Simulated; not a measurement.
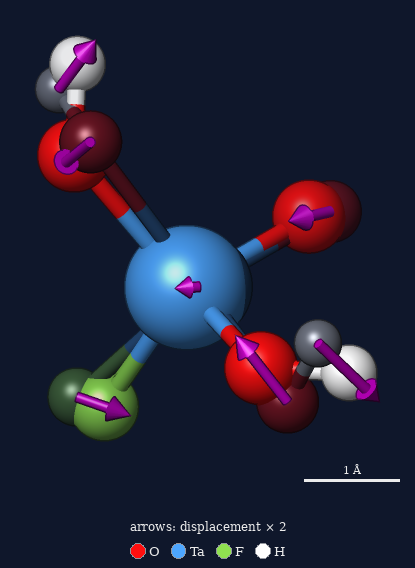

This is a relaxation of TaH₂O₃F (coarse preliminary run). The starting structure is drawn faded, the final one solid; purple arrows show the displacements, 2 times their true length. The two geometries are superimposed by the best rigid fit.

A ball-and-stick model, seen from a free direction.

The start comes from a force field.

The calculation used an electronic-structure code, RKS PBE-D4/def2-SVP. (force threshold 0.03 eV/Å; at most 200 steps)

What did the optimiser do to the structure, and how much energy did it gain?

Answer. The energy falls by 57.4 kcal/mol in 7 accepted moves (8 points after the start). The largest force component goes from 4.6 to 0.011 eV/Å. The line search rejected the trial step at point 5 of the run, counted from 0. An H atom moves most after the best rigid fit: 0.54 Å. By element the largest moves are H 0.54 Å, O 0.47 Å, F 0.32 Å, Ta 0.14 Å. Near-neighbour distances that change, for instance: O–Ta 2.171 → 1.915 Å, F–Ta 2.095 → 1.904 Å, O–Ta 2.103 → 1.915 Å, O–Ta 1.906 → 1.739 Å. Bond angles that change, for instance: Ta–O–H 100.7° → 130.6°, Ta–O–H 105.9° → 130.6°, O–Ta–F 111.4° → 108.1°. Among other motions, groups turn about O–Ta by about 80°, O–Ta by about 55°. The run took 11 s on 4 threads of Arm Neoverse V1, on a shared host.
